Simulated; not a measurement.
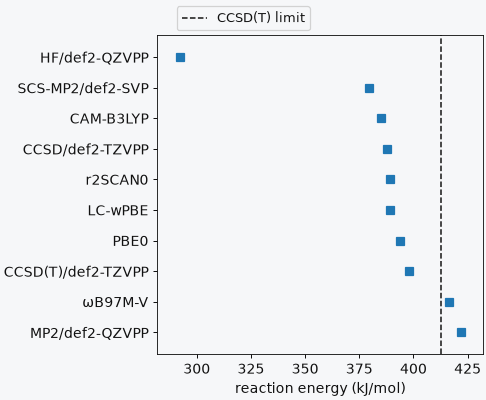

Electronic reaction energy of CH₅FSSi (C[SiH](F)S) → HS ([SH]) [doublet] + CH₄FSi (C[SiH]F) [doublet] (SMILES in brackets) at several levels (functionals in def2-TZVPP unless a basis is named), isolated molecules at PBE0-D4 triple-zeta geometries, minima by their frequencies, no zero-point or thermal terms. The line is frozen-core CCSD(T) at the basis limit (MP2 extrapolated from triple and quadruple zeta, plus CCSD(T) less MP2 in a smaller set). No dispersion term is added to CAM-B3LYP, r2SCAN0, LC-wPBE and PBE0. The distance of SCS-MP2/def2-SVP, CCSD/def2-TZVPP, CCSD(T)/def2-TZVPP and MP2/def2-QZVPP to the limit includes basis error. The limit lies 14.9 kJ/mol from CCSD(T)/def2-TZVPP, so the line itself is uncertain by a part of that.

What do zero-point energy and temperature add?

Answer. Zero-point change −13.9 kJ/mol; at 298.15 K and 1 bar the CCSD(T) limit plus thermal terms gives an enthalpy of reaction of 402.9 and a free energy of 355.6 kJ/mol (harmonic PBE0-D4 modes, ideal gas).

Which level comes closest to the line (CCSD(T) limit), and which misses most?

Answer. Closest ωB97M-V (416.4 kJ/mol), against 412.9 kJ/mol; farthest HF/def2-QZVPP (292.1 kJ/mol).
